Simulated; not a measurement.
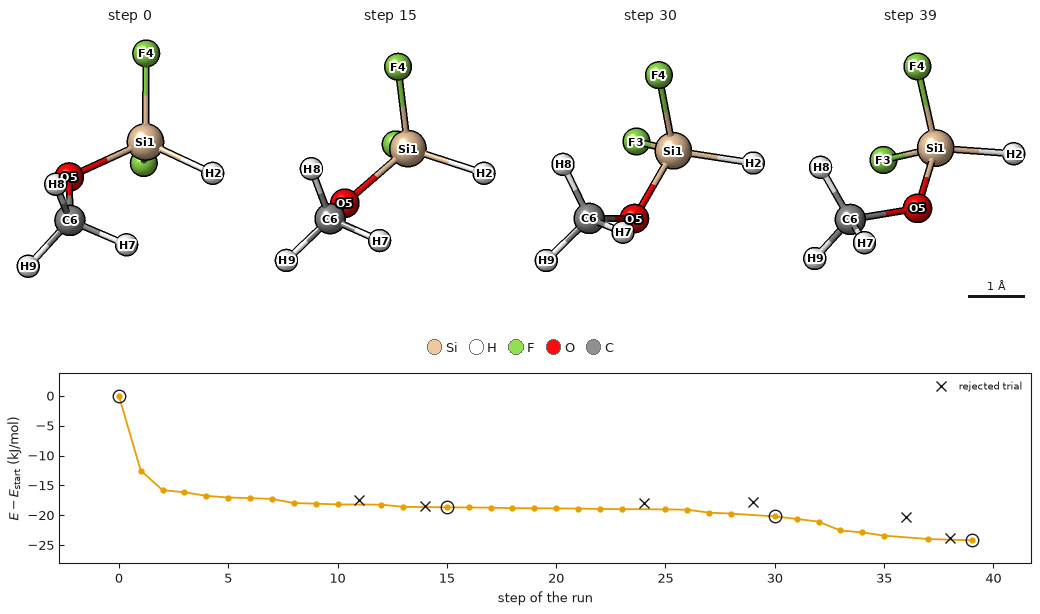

Frames of a relaxation of CH$_{4}$F$_{2}$OSi, marked on the history of the run. Style: ball-and-stick. Shown from a free direction.

The run prepares the start of a later molecular dynamics calculation, from a guessed geometry.

Computed with an electronic-structure code, RHF/6-31G*. Settings: no spin polarisation; force threshold 0.02 eV/Å; at most 40 steps.

**What happens along the run?**

The relaxation stopped without meeting its thresholds, so the last structure isn't shown to be converged. It used up its limit of 40 steps. The largest move after the best rigid fit is that of O5, 1.42 Å. By element the largest moves are O 1.42 Å, H 1.10 Å, F 0.81 Å, Si 0.23 Å, C 0.02 Å. Among the contacts that change: Si1–O5 1.679 → 1.605 Å, C6–H7 1.110 → 1.081 Å, Si1–H2 1.460 → 1.451 Å, O5–C6 1.420 → 1.411 Å. Among the angles between lasting bonds that change: F3–Si1–F4 109.5° → 105.2°, Si1–O5–C6 125.0° → 128.9°. Among other motions, groups turn about Si1–O5 by about 165°, O5–C6 by about 130°. After 33 accepted moves (39 points after the start) the energy has fallen by 24.2 kJ/mol. Largest force component: 1.6 eV/Å at the start, 0.052 eV/Å at the end. The line search rejected the trial steps at points 11, 14, 24, 29, 36, 38 of the run, counted from 0. The forces were under the threshold at step 13 (counted from 0), but the run went on from there. From step 0 to 15: O5 moves most (0.57 Å), energy −18.7 kJ/mol. From step 15 to 30: O5 moves most (0.60 Å), energy −1.53 kJ/mol. From step 30 to 39: O5 moves most (0.56 Å), energy −4.01 kJ/mol.

Limits of the set-up: Hartree-Fock leaves out electron correlation.

The run behind this (9 atoms in its input) lasted 1.7 min of wall time on one thread of Intel Xeon Platinum 8259CL (Skylake/Cascade Lake), with a peak memory of 0.17 GiB. Command: `dft run input.yaml --threads 1 --pin off --max-ram 2048MiB --backend cpu --events-out ev --progress --plain --runs-dir out`. The host was shared with other jobs. The program was a development build.
